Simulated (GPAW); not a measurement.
## Property calculation, with input and output: CHF2NSi

- system: CHF2NSi, SMILES FC1=N[SiH]1F
- method: LDA (PW92)/real-space grid, scalar-relativistic datasets (GPAW 26.7.0)

The geometry comes from this level: GFN2-xTB.

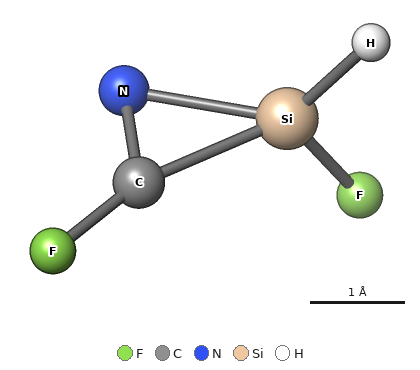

Fig. 1: The input geometry (ball-and-stick view, seen at a tilt).

## Input file (sp.py)
```python
import numpy as np
from ase.io import read
from ase.units import Debye
from gpaw import GPAW

# Set up the molecule
atoms = read('molecule.sdf')
atoms.center(vacuum=4.5)

# Ground state
calculator = GPAW(mode='fd', h=0.2, xc='LDA', maxiter=100, txt='-')
atoms.calc = calculator

energy = atoms.get_potential_energy()
print(f'Energy = {energy:.5f} eV')
forces = atoms.get_forces()
print('Forces (eV/Ang)')
for symbol, f in zip(atoms.symbols, forces):
    print(f'{symbol:2} {f[0]:9.4f} {f[1]:9.4f} {f[2]:9.4f}')
dipole = atoms.get_dipole_moment() / Debye
print(f'Dipole = {np.linalg.norm(dipole):.3f} D')
homo, lumo = calculator.get_homo_lumo()
print(f'HOMO = {homo:.3f} eV')
print(f'LUMO = {lumo:.3f} eV')
print(f'Gap                     {lumo - homo:.3f} eV')
```

## File molecule.sdf
```

     RDKit          3D

  6  6  0  0  0  0  0  0  0  0999 V2000
    1.4898   -1.6284    0.7854 F   0  0  0  0  0  0  0  0  0  0  0  0
    0.5454   -0.8164    0.3635 C   0  0  0  0  0  0  0  0  0  0  0  0
   -0.6621   -1.1048   -0.0028 N   0  0  0  0  0  0  0  0  0  0  0  0
   -0.3836    0.6562   -0.1706 Si  0  0  2  0  0  4  0  0  0  0  0  0
   -0.0765    1.2117   -1.6409 F   0  0  0  0  0  0  0  0  0  0  0  0
   -0.9131    1.6817    0.6653 H   0  0  0  0  0  0  0  0  0  0  0  0
  2  1  1  0
  3  2  2  0
  4  3  1  0
  4  2  1  0
  5  4  1  0
  4  6  1  1
M  END
$$$$
```

Hardware: 1 thread of AMD EPYC 7571, 12 GiB of memory available, shared host.

Launched with:
```bash
python3 sp.py
```

## Log
```
__  _  _
 | _ |_)|_||  |
 |__||  | ||/\| - 26.7.0

units:  Angstrom and eV
cores:  1
OpenMP: False

Versions:
  Python: 3.12.14
  ASE:    3.29.0
  Numpy:  2.5.5
  Scipy:  1.18.1
  Libxc:  7.0.0

        _gpaw.cpython-312-x86_64-linux-gnu.so

Input parameters:
  mode=FD(),
  h=0.2,
  maxiter=100,
  xc=XC(name='LDA')

Diagonalizing LCAO Hamiltonian
Converting LCAO to fd mode
         .---------------------------.
        /|                           |
       / |                           |
      /  |                           |
     /   |                           |
    /    |                           |
   /     |                           |
  /      |                           |
 *       |                           |
 |       |       H                   |
 |       |        Si                 |
 |       |      N  C F               |
 |       |         F                 |
 |       |                           |
 |       .---------------------------.
 |      /                           /
 |     /                           /
 |    /                           /
 |   /                           /
 |  /                           /
 | /                           /
 |/                           /
 *---------------------------*

Atoms  # Å, Bohr magnetons
|   | symbol |        x |        y |        z |    initial magnetic moments |
|---|--------|----------|----------|----------|-----------------------------|
| 0 |      F | 6.902900 | 4.500000 | 6.926300 | ( 0.0000,  0.0000,  0.0000) |
| 1 |      C | 5.958500 | 5.312000 | 6.504400 | ( 0.0000,  0.0000,  0.0000) |
| 2 |      N | 4.751000 | 5.023600 | 6.138100 | ( 0.0000,  0.0000,  0.0000) |
| 3 |     Si | 5.029500 | 6.784600 | 5.970300 | ( 0.0000,  0.0000,  0.0000) |
| 4 |      F | 5.336600 | 7.340100 | 4.500000 | ( 0.0000,  0.0000,  0.0000) |
| 5 |      H | 4.500000 | 7.810100 | 6.806200 | ( 0.0000,  0.0000,  0.0000) |

Unit cell  # Å
| periodic |         x |         y |         z |   lengths |    angles |
|----------|-----------|-----------|-----------|-----------|-----------|
|       no | 11.402900 |  0.000000 |  0.000000 | 11.402900 | 90.000000 |
|       no |  0.000000 | 12.310100 |  0.000000 | 12.310100 | 90.000000 |
|       no |  0.000000 |  0.000000 | 11.426300 | 11.426300 | 90.000000 |

Number of symmetries: 1
Symmetry operations  # r_c * U_cc + t_c -> r_c
|   | kind |            matrix            |
|---|------|------------------------------|
| 0 |  E   |  1, 0, 0,  0, 1, 0,  0, 0, 1 |

BZ-sampling:
  Number of BZ points: 1
  Number of IBZ points: 1

  Monkhorst-Pack size: [1, 1, 1]
  Monkhorst-Pack shift: [0, 0, 0]

K-points  # in reciprocal-cell coordinates
|   |                                coordinates |     weight |
|---|--------------------------------------------|------------|
| 0 | (  0.00000000,   0.00000000,   0.00000000) | 1.00000000 |

Uniform wave function grid shape: (np.int64(55), np.int64(59), np.int64(55))
Spin-components: 1 (collinear spins)
Bands:           21
Projectors:      28
Spin-degeneracy: 2
Datatype:        float64

  Storage: CPU
  Wave functions: 29_983_800 bytes (29_983_800 per core)

Parallelization:
  kpt:    1
  domain: 1
  band:   1

Density:
  Valence electrons: 28.0
  Components: 1
  Grid points: [56 60 56]
  Charge: 0.0  # |e|

Potential:
  Grid points: [56 60 56]

species:
  F:
    name:    Fluorine
    Z:       9.0
    valence: 7
    core:    2
    charge:  0.0  # [|e|]
    file:    F.LDA.gz
    compensation charges:
      type: gauss
      rc: 0.20  # [Å]
      lmax: 2
    cutoffs:
      filter: 1.14  # [Å]
      core: 0.74  # [Å]
    projectors
    | kind |    occ | energy [eV] | rcut [Å] |
    |------|--------|-------------|----------|
    |   2s |  2.000 |     -29.647 |    0.635 |
    |   2p |  5.000 |     -11.293 |    0.635 |
    |    s |        |      -2.435 |    0.635 |
    |    p |        |      15.918 |    0.635 |
    |    d |        |       0.000 |    0.635 |

    Using partial waves for F as LCAO basis

  C:
    name:    Carbon
    Z:       6.0
    valence: 4
    core:    2
    charge:  0.0  # [|e|]
    file:    C.LDA.gz
    compensation charges:
      type: gauss
      rc: 0.20  # [Å]
      lmax: 2
    cutoffs:
      filter: 1.14  # [Å]
      core: 1.14  # [Å]
    projectors
    | kind |    occ | energy [eV] | rcut [Å] |
    |------|--------|-------------|----------|
    |   2s |  2.000 |     -13.639 |    0.635 |
    |   2p |  2.000 |      -5.414 |    0.635 |
    |    s |        |      13.573 |    0.635 |
    |    p |        |      21.797 |    0.635 |
    |    d |        |       0.000 |    0.635 |

    Using partial waves for C as LCAO basis

  N:
    name:    Nitrogen
    Z:       7.0
    valence: 5
    core:    2
    charge:  0.0  # [|e|]
    file:    N.LDA.gz
    compensation charges:
      type: gauss
      rc: 0.18  # [Å]
      lmax: 2
    cutoffs:
      filter: 1.11  # [Å]
      core: 0.96  # [Å]
    projectors
    | kind |    occ | energy [eV] | rcut [Å] |
    |------|--------|-------------|----------|
    |   2s |  2.000 |     -18.420 |    0.603 |
    |   2p |  3.000 |      -7.237 |    0.529 |
    |    s |        |       8.791 |    0.603 |
    |    p |        |      19.974 |    0.529 |
    |    d |        |       0.000 |    0.577 |

    Using partial waves for N as LCAO basis

  Si:
    name:    Silicon
    Z:       14.0
    valence: 4
    core:    10
    charge:  0.0  # [|e|]
    file:    Si.LDA.gz
    compensation charges:
      type: gauss
      rc: 0.33  # [Å]
      lmax: 2
    cutoffs:
      filter: 1.86  # [Å]
      core: 2.06  # [Å]
    projectors
    | kind |    occ | energy [eV] | rcut [Å] |
    |------|--------|-------------|----------|
    |   3s |  2.000 |     -10.878 |    1.058 |
    |   3p |  2.000 |      -4.162 |    1.058 |
    |    s |        |      16.334 |    1.058 |
    |    p |        |      23.049 |    1.058 |
    |    d |        |       0.000 |    1.058 |

    Using partial waves for Si as LCAO basis

  H:
    name:    Hydrogen
    Z:       1.0
    valence: 1
    core:    0
    charge:  0.0  # [|e|]
    file:    H.LDA.gz
    compensation charges:
      type: gauss
      rc: 0.15  # [Å]
      lmax: 2
    cutoffs:
      filter: 0.85  # [Å]
      core: 0.53  # [Å]
    projectors
    | kind |    occ | energy [eV] | rcut [Å] |
    |------|--------|-------------|----------|
    |   1s |  1.000 |      -6.353 |    0.476 |
    |    s |        |      20.858 |    0.476 |
    |    p |        |       0.000 |    0.476 |

    Using partial waves for H as LCAO basis

Reference energy: -15758.436707  # eV

eigensolver:
  PPCG
  Converge bands: occupied
  niter=2

density mixing:
  MSR1-Mixer
  Pratt-step length: 0.05
  Maximum mixing coefficient: 0.75
  Old densities: 10
  SVD Regularization: 0.005
  Good broyden scale: 1.0
  Trust region scale: 1.0
  Backstep threshold: 4.0
  History deletion threshold: 6.0
  Fourier metric: weight=20.0, sigma=0.015

occupation numbers:
  # Zero width

FastPoissonSolver using
    Stencil: 6*3+1=19 point O(h^6) finite-difference Laplacian
    FFT axes: []
    FST axes: [np.int64(0), np.int64(2), np.int64(1)]

xc functional:
  name: None
interpolation: tri-quintic # 5. degree polynomial

Initialization done in: 3.404 s

convergence criteria:
- Maximum [total energy] change in last 3 cyles: 0.0005 eV / valence electron
- Maximum integral of absolute [dens]ity change: 0.0001 electrons / valence electron
- Maximum integral of absolute [eigenst]ate change: 4e-08 eV^2 / valence electron
maximum number of iterations: 100

SCF iterations
|iter     |     time |      energy | eigst |  dens |
|---------|----------|-------------|-------|-------|
|iter:   1| 00:00:05 |  -39.966337 | +1.11 |       |
|iter:   2| 00:00:08 |  -39.348529 | -0.10 | -0.80 |
|iter:   3| 00:00:10 |  -36.878909 | +0.16 | -0.85 |
|iter:   4| 00:00:13 |  -36.829172 | -0.56 | -1.40 |
|iter:   5| 00:00:15 |  -36.824284 | -1.36 | -1.75 |
|iter:   6| 00:00:17 |  -36.821631c| -1.89 | -2.12 |
|iter:   7| 00:00:19 |  -36.821527c| -2.72 | -2.53 |
|iter:   8| 00:00:22 |  -36.821510c| -3.75 | -3.08 |
|iter:   9| 00:00:24 |  -36.821508c| -4.46 | -3.45 |
|iter:  10| 00:00:26 |  -36.821508c| -5.24 | -3.95 |
|iter:  11| 00:00:28 |  -36.821508c| -6.03 | -4.49c|
|iter:  12| 00:00:31 |  -36.821508c| -6.62 | -5.00c|
|iter:  13| 00:00:33 |  -36.821508c| -7.25 | -5.36c|
|iter:  14| 00:00:35 |  -36.821508c| -7.53c| -5.84c|

Converged in 14 steps
SCF loop duration: 31.472 s (2.248 s/step)
Energy contributions relative to reference atoms: (reference = -15758.436707)

Energy contributions:
  Kinetic:          38.704517
  Coulomb:         -40.907836
  Zero:              1.568976
  External:          0.000000
  Xc:              -36.187166
  Entropy:           0.000000
  Spinorbit:         0.000000
  ----------------------------
  Free energy:     -36.821508
  Extrapolated:    -36.821508

dipole moment: (-0.089996, 0.511033, 0.175862)  # |e|*Ang

Fermi level: -4.398
Eigenvalues  # (at kpt = [0.000, 0.000, 0.000])
| band index |      eig [eV] | occ [0-2] |
|------------|---------------|-----------|
|          0 |       -31.808 |     2.000 |
|        ... |               |           |
|          6 |       -12.633 |     2.000 |
|          7 |       -11.867 |     2.000 |
|          8 |       -11.699 |     2.000 |
|          9 |       -11.046 |     2.000 |
|         10 |       -10.862 |     2.000 |
|         11 |        -9.348 |     2.000 |
|         12 |        -8.840 |     2.000 |
|         13 |        -6.421 |     2.000 |
|         14 |        -2.375 |     0.000 |
|         15 |        -1.923 |     0.000 |
|         16 |        -1.320 |     0.000 |
|         17 |        -0.355 |     0.000 |
|         18 |        -0.041 |     0.000 |
|         19 |         0.745 |     0.000 |
|         20 |         0.972 |     0.000 |

Gap: 4.047 eV
Transition (v -> c):
  (s=0, k=0, n=13, [0.00, 0.00, 0.00]) -> (s=0, k=0, n=14, [0.00, 0.00, 0.00])
No difference between direct/indirect transitions
vacuum-level: 0.000  # V
Energy = -36.82151 eV

Forces  # eV/Ang
|        x |        y |        z |
|----------|----------|----------|
| -0.68103 | -0.19808 | -0.34956 |  # F    0
| -1.49739 |  1.07375 | -0.46141 |  # C    1
|  0.74035 |  0.26212 |  0.23024 |  # N    2
|  1.78635 | -2.18416 | -0.50076 |  # Si   3
| -0.02117 | -0.23842 |  0.43770 |  # F    4
| -0.56669 |  0.73854 |  0.51982 |  # H    5

Force computation time: 0.135  # s
Forces (eV/Ang)
F    -0.6810   -0.1981   -0.3496
C    -1.4974    1.0737   -0.4614
N     0.7403    0.2621    0.2302
Si    1.7864   -2.1842   -0.5008
F    -0.0212   -0.2384    0.4377
H    -0.5667    0.7385    0.5198
Dipole = 2.632 D
HOMO = -6.421 eV
LUMO = -2.375 eV
Gap                     4.047 eV
```

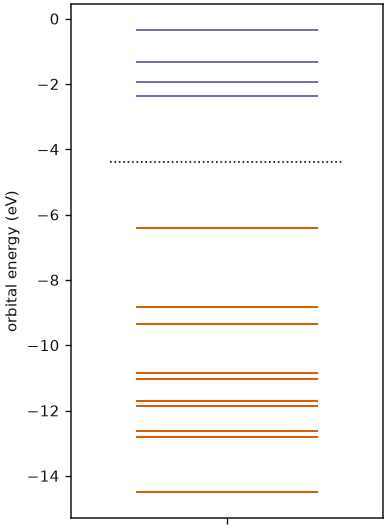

Fig. 2: Orbital energies near the frontier; the dotted line parts filled from empty levels, and levels within 0.02 eV of each other stand side by side. Highest filled −6.42 eV, lowest empty −2.37 eV, 4.05 eV apart.

## Summary

```json
{"quantity": "outcome", "value": "converged"}
{"quantity": "energy relative to the program's reference atoms", "value": "−36.8215 eV"}
{"quantity": "largest force", "value": "2.866 eV/Å"}
{"quantity": "HOMO", "value": "−6.42 eV"}
{"quantity": "LUMO", "value": "−2.37 eV"}
{"quantity": "dipole moment", "value": "2.63 D"}
{"quantity": "wall time", "value": "36 s"}
{"quantity": "peak memory", "value": "0.59 GiB"}
```
